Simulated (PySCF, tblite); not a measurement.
# C₂H₁₂BCsN₂Si₂, a cluster of ions: infrared bands, interaction energy and NMR shifts, part 2 of 3

tblite 0.8.0 and PySCF 2.14.0. Atoms count from 0, parts from 1. Earlier steps stand in the parts before.

## 5. Shielding tensors: PBE0/def2-SVP+pcSseg-1

Job settings and geometry (Å):

```
{"job": {"kind": "nmr", "xc": "PBE0", "basis": {"default": "pcSseg-1", "Cs": "def2-SVP"}}, "charge": 0, "multiplicity": 1, "parts": [{"atoms": "0-18", "charge": -1, "multiplicity": 1}, {"atoms": "19-19", "charge": 1, "multiplicity": 1}]}
Si    -2.065954     0.659011    -1.789414
C     -0.111137    -0.082611    -1.658112
N      0.335548    -0.281115    -0.233296
B      0.026554    -1.451836     0.497390
C      0.522020    -1.381865     2.011406
N      1.262896    -0.095399     2.133909
Si     1.276382     0.869023     0.708474
H     -2.502153    -0.551180    -1.011285
H     -3.529401     1.194181    -1.827491
H     -1.939164     0.648295    -3.243720
H      0.629681     0.589700    -2.127848
H      0.016573    -1.054984    -2.162728
H     -0.582736    -2.392897     0.058977
H     -1.613000     1.855777    -1.008266
H      1.181830    -2.211245     2.297169
H     -0.332435    -1.377638     2.717948
H      1.710592    -0.018529     3.036537
H      2.587743     1.117600     0.145141
H      0.535557     2.127430     0.928720
Cs    -2.010897     0.580422     1.411541
```

With the program's defaults for keys left out, this is: GIAO PBE0/pcSseg-1 Cs:def2-SVP NMR shielding, scalar relativity only through core potentials, gas phase.

Output:

```text
coarse grid: 77136 points
cycle   1  E = -816.2552292919  dE = -2.517e+00  |g| = 6.416e-01  |ddm| = 4.411e+00
cycle   2  E = -816.2018898696  dE =  5.334e-02  |g| = 8.368e-01  |ddm| = 2.142e+00
cycle   3  E = -816.3748940890  dE = -1.730e-01  |g| = 1.558e-01  |ddm| = 1.178e+00
cycle   4  E = -816.3797817128  dE = -4.888e-03  |g| = 5.692e-02  |ddm| = 1.881e-01
cycle   5  E = -816.3804667575  dE = -6.850e-04  |g| = 1.597e-02  |ddm| = 6.091e-02
cycle   6  E = -816.3805231449  dE = -5.639e-05  |g| = 5.272e-03  |ddm| = 2.165e-02
cycle   7  E = -816.3805289965  dE = -5.852e-06  |g| = 1.125e-03  |ddm| = 6.667e-03
final grid: 159336 points
cycle   8  E = -816.3806972850  dE = -1.201e-06  |g| = 1.346e-03  |ddm| = 8.827e-03
cycle   9  E = -816.3806969153  dE =  3.697e-07  |g| = 1.865e-03  |ddm| = 3.493e-03
cycle  10  E = -816.3806977234  dE = -8.081e-07  |g| = 1.931e-04  |ddm| = 1.997e-03
cycle  11  E = -816.3806977320  dE = -8.600e-09  |g| = 4.860e-05  |ddm| = 2.264e-04
cycle  12  E = -816.3806977325  dE = -4.488e-10  |g| = 2.235e-05  |ddm| = 5.985e-05
converged SCF energy = -816.3806977325

GIAO shielding tensors (ppm)
atom      isotropic    diamagn.    paramagn.     s11        s22        s33       span
  0 Si     514.300     870.442    -356.142    365.700    577.363    599.838    234.138
  1 C      116.270     248.524    -132.254     76.906    121.231    150.673     73.767
  2 N       88.704     327.363    -238.659    -50.778    100.189    216.699    267.477
  3 B       54.961     192.062    -137.101     18.966     36.870    109.047     90.081
  4 C      134.813     253.885    -119.072    118.436    125.330    160.674     42.238
  5 N      249.029     324.046     -75.017    198.684    226.534    321.870    123.186
  6 Si     372.591     879.979    -507.388    333.271    366.309    418.192     84.920
  7 H       26.299      28.135      -1.837     25.174     26.369     27.353      2.179
  8 H       26.323      25.813       0.510     22.406     23.676     32.887     10.481
  9 H       26.705      26.969      -0.264     21.909     26.149     32.058     10.149
 10 H       29.470      31.816      -2.346     25.613     27.540     35.258      9.646
 11 H       29.075      31.417      -2.342     24.718     27.818     34.689      9.971
 12 H       25.472      30.342      -4.870     23.170     25.101     28.145      4.975
 13 H       26.275      27.952      -1.677     24.543     25.991     28.293      3.749
 14 H       27.944      29.864      -1.919     22.492     26.693     34.648     12.157
 15 H       28.725      31.418      -2.693     24.761     27.801     33.614      8.853
 16 H       31.176      30.489       0.686     21.184     28.318     44.024     22.840
 17 H       26.345      29.583      -3.238     22.459     23.866     32.710     10.251
 18 H       25.938      30.188      -4.250     22.883     25.236     29.694      6.810
 19 Cs         nan         nan         nan        nan        nan        nan        nan

== part 1 alone, relaxed ==
coarse grid: 16072 points
cycle   1  E = -796.1158681082  dE =  5.457e-01  |g| = 6.405e-01  |ddm| = 3.932e+00
cycle   2  E = -795.9773864681  dE =  1.385e-01  |g| = 1.008e+00  |ddm| = 2.509e+00
cycle   3  E = -796.2293527298  dE = -2.520e-01  |g| = 1.033e-01  |ddm| = 1.629e+00
cycle   4  E = -796.2310362929  dE = -1.684e-03  |g| = 5.504e-02  |ddm| = 1.492e-01
cycle   5  E = -796.2316715384  dE = -6.352e-04  |g| = 1.136e-02  |ddm| = 6.374e-02
cycle   6  E = -796.2316972933  dE = -2.575e-05  |g| = 4.489e-03  |ddm| = 1.621e-02
cycle   7  E = -796.2317019013  dE = -4.608e-06  |g| = 6.490e-04  |ddm| = 5.205e-03
final grid: 143928 points
cycle   8  E = -796.2663820088  dE = -3.091e-05  |g| = 7.886e-03  |ddm| = 2.961e-02
cycle   9  E = -796.2663670075  dE =  1.500e-05  |g| = 1.108e-02  |ddm| = 2.254e-02
cycle  10  E = -796.2663976206  dE = -3.061e-05  |g| = 1.157e-03  |ddm| = 1.383e-02
cycle  11  E = -796.2663978870  dE = -2.663e-07  |g| = 2.928e-04  |ddm| = 1.417e-03
cycle  12  E = -796.2663979045  dE = -1.752e-08  |g| = 5.994e-05  |ddm| = 3.236e-04
cycle  13  E = -796.2663979050  dE = -5.257e-10  |g| = 3.276e-05  |ddm| = 8.261e-05
cycle  14  E = -796.2663979052  dE = -2.287e-10  |g| = 3.954e-06  |ddm| = 3.256e-05
converged SCF energy = -796.2663979052

GIAO shielding tensors (ppm)
atom      isotropic    diamagn.    paramagn.     s11        s22        s33       span
  0 Si     481.468     874.392    -392.924    392.300    475.500    576.606    184.306
  1 C      137.240     243.344    -106.104     90.100    127.978    193.640    103.540
  2 N      238.397     326.971     -88.575    198.529    232.008    284.653     86.124
  3 B       96.418     185.589     -89.171     75.855    101.311    112.088     36.234
  4 C      144.293     246.093    -101.800    124.735    128.902    179.242     54.506
  5 N      249.706     320.756     -71.051    178.251    233.566    337.300    159.049
  6 Si     395.713     880.581    -484.868    346.506    379.001    461.634    115.128
  7 H       27.381      28.711      -1.330     23.659     26.257     32.228      8.569
  8 H       27.828      28.679      -0.851     23.957     26.711     32.817      8.860
  9 H       28.282      27.384       0.897     24.929     25.817     34.100      9.171
 10 H       28.371      29.455      -1.083     23.436     26.806     34.873     11.437
 11 H       28.142      28.374      -0.232     23.321     27.310     33.796     10.475
 12 H       28.396      30.668      -2.272     26.105     27.968     31.114      5.009
 13 H       27.520      30.958      -3.438     24.019     26.858     31.683      7.664
 14 H       29.127      30.832      -1.705     24.370     27.699     35.311     10.941
 15 H       28.914      31.490      -2.575     24.784     26.985     34.974     10.190
 16 H       32.542      31.641       0.901     21.676     30.918     45.034     23.358
 17 H       26.490      29.954      -3.464     22.997     23.652     32.821      9.824
 18 H       26.466      30.682      -4.216     23.347     23.968     32.083      8.736

== part 2 alone, relaxed ==
coarse grid: 8864 points
cycle   1  E = -19.9875010443  dE = -3.146e+00  |g| = 1.536e-01  |ddm| = 1.743e+00
cycle   2  E = -19.9961963651  dE = -8.695e-03  |g| = 3.318e-02  |ddm| = 5.303e-01
cycle   3  E = -19.9966398314  dE = -4.435e-04  |g| = 1.310e-03  |ddm| = 1.065e-01
cycle   4  E = -19.9966406250  dE = -7.936e-07  |g| = 1.854e-05  |ddm| = 3.759e-03
final grid: 15416 points
cycle   5  E = -19.9966406402  dE = -1.083e-10  |g| = 2.652e-06  |ddm| = 8.880e-05
converged SCF energy = -19.9966406402

GIAO shielding tensors (ppm)
atom      isotropic    diamagn.    paramagn.     s11        s22        s33       span
  0 Cs         nan         nan         nan        nan        nan        nan        nan
```

Run time: 60 s. Hardware: 1 thread of Intel Xeon 6975P-C, shared host; peak memory 1 GiB.

No reference compound was run at this level, so shieldings alone are listed. Each atom is listed at this fixed geometry, with no averaging over motion; a spectrum would average atoms that exchange fast.

```csv
atoms,σ (ppm)
C1,116.3
C4,134.8
H12,25.47
H18,25.94
H13,26.28
H7,26.30
H8,26.32
H17,26.35
H9,26.71
H14,27.94
H15,28.73
H11,29.07
H10,29.47
H16,31.18
Si6,372.6
Si0,514.3
N2,88.7
N5,249.0
B3,55.0
```

Atoms past Kr carry core potentials, so their printed shieldings have no meaning and are left out of the table.

The run also stored atomic charges by several schemes (e):

| atoms | Mulliken | ESP fit |
| --- | --- | --- |
| Si0 | 0.37 | 0.73 |
| C1 | -0.30 | -0.55 |
| N2 | -0.81 | -0.17 |
| B3 | 0.26 | 0.13 |
| C4 | -0.28 | -0.15 |
| N5 | -0.70 | -0.70 |
| Si6 | 0.86 | 0.68 |
| Cs19 | 0.72 | 0.75 |

Mulliken charges:

Si0 0.37; C1 -0.30; N2 -0.81; B3 0.26; C4 -0.28; N5 -0.70; Si6 0.86; H7 -0.18; H8 -0.18; H9 -0.11; H10 0.10; H11 0.13; H12 0.06; H13 -0.19; H14 0.15; H15 0.12; H16 0.20; H17 -0.08; H18 -0.14; Cs19 0.72

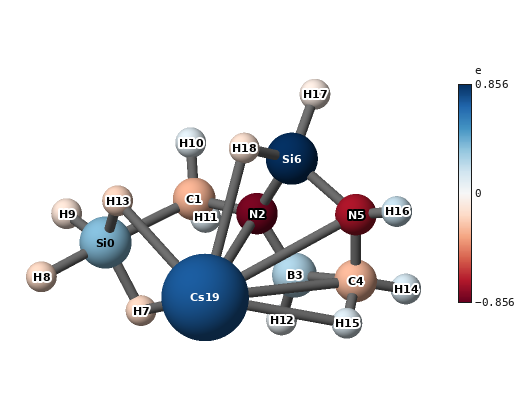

Mulliken charges, as colours on the atoms.

Mayer bond orders: Si0–C1 0.61, C1–N2 0.83, N2–B3 1.25, B3–C4 0.95, C4–N5 0.94, N5–Si6 0.97, Si6–N2 0.87, N2–Cs19 0.09, B3–Cs19 0.04, C4–Cs19 0.04, N5–Cs19 0.07.

With diffuse functions Mulliken charges and Mayer bond orders lose their meaning; the other schemes are steadier.

Ring of atoms N2, B3, C4, N5, Si6: NICS(0) -5.3, NICS(1) -3.3, NICS(1)zz -9.5 ppm (means of both faces).

The two faces differ (NICS(1)zz -5.9 and -13.1 ppm).

## 6. Counterpoise and decomposition: PW91/def2-SVP

The job, as its differences from that of step 5:

```diff
@@ -1,2 +1,2 @@
-{"job": {"kind": "nmr", "xc": "PBE0", "basis": {"default": "pcSseg-1", "Cs": "def2-SVP"}}, "charge": 0, "multiplicity": 1, "parts": [{"atoms": "0-18", "charge": -1, "multiplicity": 1}, {"atoms": "19-19", "charge": 1, "multiplicity": 1}]}
+{"job": {"kind": "inter", "xc": "PW91", "basis": "def2-SVP"}, "charge": 0, "multiplicity": 1, "parts": [{"atoms": "0-18", "charge": -1, "multiplicity": 1}, {"atoms": "19-19", "charge": 1, "multiplicity": 1}]}
 Si    -2.065954     0.659011    -1.789414
```

Level: PW91/def2-SVP interaction energy, counterpoise and uncorrected, gas phase.

Output:

```text
part 1, own basis, geometry of the cluster
coarse grid: 16072 points
cycle   1  E = -796.0286662462  dE =  3.262e-01  |g| = 7.172e-01  |ddm| = 4.349e+00
cycle   2  E = -795.6732358164  dE =  3.554e-01  |g| = 1.381e+00  |ddm| = 3.423e+00
cycle   3  E = -796.1715932226  dE = -4.984e-01  |g| = 2.427e-01  |ddm| = 2.386e+00
cycle   4  E = -796.1837032888  dE = -1.211e-02  |g| = 1.144e-01  |ddm| = 3.301e-01
cycle   5  E = -796.1867288783  dE = -3.026e-03  |g| = 2.860e-02  |ddm| = 1.388e-01
cycle   6  E = -796.1869155140  dE = -1.866e-04  |g| = 1.145e-02  |ddm| = 4.656e-02
cycle   7  E = -796.1869472078  dE = -3.169e-05  |g| = 2.669e-03  |ddm| = 1.678e-02
cycle   8  E = -796.1869491624  dE = -1.955e-06  |g| = 4.660e-04  |ddm| = 3.609e-03
final grid: 143928 points
cycle   9  E = -796.3159599670  dE = -3.220e-05  |g| = 1.004e-02  |ddm| = 4.820e-02
cycle  10  E = -796.3158969523  dE =  6.301e-05  |g| = 1.856e-02  |ddm| = 3.600e-02
cycle  11  E = -796.3159848743  dE = -8.792e-05  |g| = 2.863e-03  |ddm| = 2.431e-02
cycle  12  E = -796.3159868198  dE = -1.945e-06  |g| = 4.788e-04  |ddm| = 2.815e-03
cycle  13  E = -796.3159868710  dE = -5.121e-08  |g| = 2.029e-04  |ddm| = 7.292e-04
cycle  14  E = -796.3159868804  dE = -9.456e-09  |g| = 3.654e-05  |ddm| = 2.451e-04
cycle  15  E = -796.3159868808  dE = -3.320e-10  |g| = 9.305e-06  |ddm| = 5.630e-05
converged SCF energy = -796.3159868808

part 2, own basis, geometry of the cluster
coarse grid: 8864 points
cycle   1  E = -19.9988894696  dE = -3.095e+00  |g| = 1.772e-01  |ddm| = 1.760e+00
cycle   2  E = -20.0113593159  dE = -1.247e-02  |g| = 6.956e-02  |ddm| = 7.690e-01
cycle   3  E = -20.0134282813  dE = -2.069e-03  |g| = 2.851e-04  |ddm| = 2.054e-01
cycle   4  E = -20.0134283417  dE = -6.035e-08  |g| = 2.451e-05  |ddm| = 7.700e-04
final grid: 15416 points
cycle   5  E = -20.0135540170  dE = -7.456e-08  |g| = 2.287e-05  |ddm| = 2.512e-03
cycle   6  E = -20.0135540172  dE = -1.848e-10  |g| = 8.471e-06  |ddm| = 9.792e-05
converged SCF energy = -20.0135540172

part 1, own basis, relaxed alone
coarse grid: 16072 points
cycle   1  E = -796.0181696293  dE =  4.293e-01  |g| = 8.000e-01  |ddm| = 4.365e+00
cycle   2  E = -795.3224191774  dE =  6.958e-01  |g| = 1.814e+00  |ddm| = 4.813e+00
cycle   3  E = -796.1948757028  dE = -8.725e-01  |g| = 2.300e-01  |ddm| = 3.827e+00
cycle   4  E = -796.2040381279  dE = -9.162e-03  |g| = 1.336e-01  |ddm| = 4.178e-01
cycle   5  E = -796.2078199192  dE = -3.782e-03  |g| = 3.174e-02  |ddm| = 1.806e-01
cycle   6  E = -796.2080427563  dE = -2.228e-04  |g| = 1.267e-02  |ddm| = 4.838e-02
cycle   7  E = -796.2080842220  dE = -4.147e-05  |g| = 1.896e-03  |ddm| = 1.566e-02
cycle   8  E = -796.2080851355  dE = -9.135e-07  |g| = 4.953e-04  |ddm| = 2.883e-03
final grid: 143928 points
cycle   9  E = -796.3366496419  dE = -3.271e-05  |g| = 9.729e-03  |ddm| = 4.581e-02
cycle  10  E = -796.3365836976  dE =  6.594e-05  |g| = 1.864e-02  |ddm| = 3.812e-02
cycle  11  E = -796.3366734686  dE = -8.977e-05  |g| = 2.354e-03  |ddm| = 2.718e-02
cycle  12  E = -796.3366747753  dE = -1.307e-06  |g| = 4.509e-04  |ddm| = 3.320e-03
cycle  13  E = -796.3366748230  dE = -4.770e-08  |g| = 1.430e-04  |ddm| = 7.437e-04
cycle  14  E = -796.3366748276  dE = -4.637e-09  |g| = 4.059e-05  |ddm| = 1.896e-04
cycle  15  E = -796.3366748280  dE = -3.556e-10  |g| = 1.264e-05  |ddm| = 5.606e-05
converged SCF energy = -796.3366748280

part 2, own basis, relaxed alone: E = -20.0135540172 (as before)

cluster
final grid: 159336 points
cycle   1  E = -816.4443096323  dE = -2.112e-02  |g| = 2.808e-01  |ddm| = 1.637e+00
cycle   2  E = -816.4214463843  dE =  2.286e-02  |g| = 3.889e-01  |ddm| = 1.372e+00
cycle   3  E = -816.4734713622  dE = -5.202e-02  |g| = 6.602e-02  |ddm| = 7.496e-01
cycle   4  E = -816.4746630994  dE = -1.192e-03  |g| = 1.571e-02  |ddm| = 1.004e-01
cycle   5  E = -816.4747293184  dE = -6.622e-05  |g| = 4.937e-03  |ddm| = 3.275e-02
cycle   6  E = -816.4747361026  dE = -6.784e-06  |g| = 1.842e-03  |ddm| = 1.043e-02
cycle   7  E = -816.4747370131  dE = -9.105e-07  |g| = 4.852e-04  |ddm| = 2.921e-03
cycle   8  E = -816.4747370675  dE = -5.445e-08  |g| = 1.767e-04  |ddm| = 8.022e-04
cycle   9  E = -816.4747370744  dE = -6.935e-09  |g| = 7.243e-05  |ddm| = 3.048e-04
cycle  10  E = -816.4747370756  dE = -1.149e-09  |g| = 2.572e-05  |ddm| = 9.695e-05
cycle  11  E = -816.4747370758  dE = -1.949e-10  |g| = 6.350e-06  |ddm| = 4.233e-05
converged SCF energy = -816.4747370758

part 1 in the basis of the cluster
final grid: 159336 points
cycle   1  E = -796.3228641677  dE = -6.909e-03  |g| = 1.855e-02  |ddm| = 9.696e-01
cycle   2  E = -796.3227359378  dE =  1.282e-04  |g| = 3.050e-02  |ddm| = 1.011e-01
cycle   3  E = -796.3230012329  dE = -2.653e-04  |g| = 6.678e-03  |ddm| = 5.335e-02
cycle   4  E = -796.3230108421  dE = -9.609e-06  |g| = 3.294e-03  |ddm| = 1.046e-02
cycle   5  E = -796.3230131805  dE = -2.338e-06  |g| = 1.120e-03  |ddm| = 3.723e-03
cycle   6  E = -796.3230135220  dE = -3.415e-07  |g| = 2.042e-04  |ddm| = 1.514e-03
cycle   7  E = -796.3230135317  dE = -9.698e-09  |g| = 8.849e-05  |ddm| = 4.149e-04
cycle   8  E = -796.3230135339  dE = -2.168e-09  |g| = 1.399e-05  |ddm| = 1.314e-04
cycle   9  E = -796.3230135339  dE = -4.525e-11  |g| = 7.216e-06  |ddm| = 3.164e-05
converged SCF energy = -796.3230135339

part 2 in the basis of the cluster
final grid: 159336 points
cycle   1  E = -20.0135769841  dE = -2.236e-05  |g| = 5.988e-04  |ddm| = 3.470e-02
cycle   2  E = -20.0135770930  dE = -1.089e-07  |g| = 2.695e-04  |ddm| = 2.314e-03
cycle   3  E = -20.0135771264  dE = -3.339e-08  |g| = 1.343e-05  |ddm| = 6.894e-04
cycle   4  E = -20.0135771265  dE = -8.989e-11  |g| = 1.537e-06  |ddm| = 3.156e-05
converged SCF energy = -20.0135771265

Interaction energy (kcal/mol)
  counterpoise      -86.688
  uncorrected       -91.131
  dispersion part     0.000
  deformation        12.982
  binding           -73.706

Decomposition of the uncorrected value (kcal/mol)
  electrostatic    -113.463
  Pauli              54.682
  orbital           -32.349
  dispersion          0.000

Charge of each part in the cluster: -0.897 0.897
```

It took 69 s on 1 thread of Intel Xeon 6975P-C, shared host; peak memory 0.64 GiB.

Counterpoise interaction energy: -86.69 kcal/mol.

## 7. Shielding tensors: BLYP/def2-SVP

The job, as its differences from that of step 6:

```diff
@@ -1,2 +1,2 @@
-{"job": {"kind": "inter", "xc": "PW91", "basis": "def2-SVP"}, "charge": 0, "multiplicity": 1, "parts": [{"atoms": "0-18", "charge": -1, "multiplicity": 1}, {"atoms": "19-19", "charge": 1, "multiplicity": 1}]}
+{"job": {"kind": "nmr", "xc": "BLYP", "basis": "def2-SVP", "pop": false, "scf": {"diis": false, "aux": "def2-universal-jfit", "max_cycle": 73}}, "charge": 0, "multiplicity": 1, "parts": [{"atoms": "0-18", "charge": -1, "multiplicity": 1}, {"atoms": "19-19", "charge": 1, "multiplicity": 1}]}
 Si    -2.065954     0.659011    -1.789414
```

Level: GIAO BLYP/def2-SVP NMR shielding, scalar relativity only through core potentials, gas phase.

Output:

```text
final grid: 159336 points
cycle   1  E = -816.1959113372  dE = -2.614e+00  |g| = 8.277e-01  |ddm| = 4.819e+00
cycle   2  E = -814.9392847526  dE =  1.257e+00  |g| = 1.970e+00  |ddm| = 4.366e+00
cycle   3  E = -808.0818665161  dE =  6.857e+00  |g| = 5.028e+00  |ddm| = 7.260e+00
cycle   4  E = -761.4594391270  dE =  4.662e+01  |g| = 7.059e+00  |ddm| = 4.109e+01
cycle   5  E = -626.4515757736  dE =  1.350e+02  |g| = 1.971e+01  |ddm| = 6.913e+01
cycle   6  E = -477.5335260353  dE =  1.489e+02  |g| = 2.065e+01  |ddm| = 9.773e+01
cycle   7  E = -372.3024009460  dE =  1.052e+02  |g| = 1.784e+01  |ddm| = 1.045e+02
cycle   8  E = -297.6053377398  dE =  7.470e+01  |g| = 1.944e+01  |ddm| = 9.656e+01
cycle   9  E = -307.1540739566  dE = -9.549e+00  |g| = 1.803e+01  |ddm| = 1.219e+02
cycle  10  E = -318.7580471034  dE = -1.160e+01  |g| = 2.008e+01  |ddm| = 1.215e+02
[... 53 cycles left out ...]
cycle  64  E = -322.3694230649  dE = -1.497e+01  |g| = 1.937e+01  |ddm| = 1.343e+02
cycle  65  E = -307.4023151317  dE =  1.497e+01  |g| = 1.722e+01  |ddm| = 1.343e+02
cycle  66  E = -322.3694230649  dE = -1.497e+01  |g| = 1.937e+01  |ddm| = 1.343e+02
cycle  67  E = -307.4023151317  dE =  1.497e+01  |g| = 1.722e+01  |ddm| = 1.343e+02
cycle  68  E = -322.3694230649  dE = -1.497e+01  |g| = 1.937e+01  |ddm| = 1.343e+02
cycle  69  E = -307.4023151317  dE =  1.497e+01  |g| = 1.722e+01  |ddm| = 1.343e+02
cycle  70  E = -322.3694230649  dE = -1.497e+01  |g| = 1.937e+01  |ddm| = 1.343e+02
cycle  71  E = -307.4023151317  dE =  1.497e+01  |g| = 1.722e+01  |ddm| = 1.343e+02
cycle  72  E = -322.3694230649  dE = -1.497e+01  |g| = 1.937e+01  |ddm| = 1.343e+02
cycle  73  E = -307.4023151317  dE =  1.497e+01  |g| = 1.722e+01  |ddm| = 1.343e+02
SCF not converged, last energy = -307.4023151317
```

It took 1.8 min on 1 thread of Intel Xeon 6975P-C, shared host; peak memory 0.59 GiB.

Diagnosis: The SCF swings between two densities 14.97 Eh apart: plain iteration without DIIS overshoots. Cure: turn DIIS on. Numbers printed on the way are no properties of the molecule.

(Part 2 of 3 ends here.)
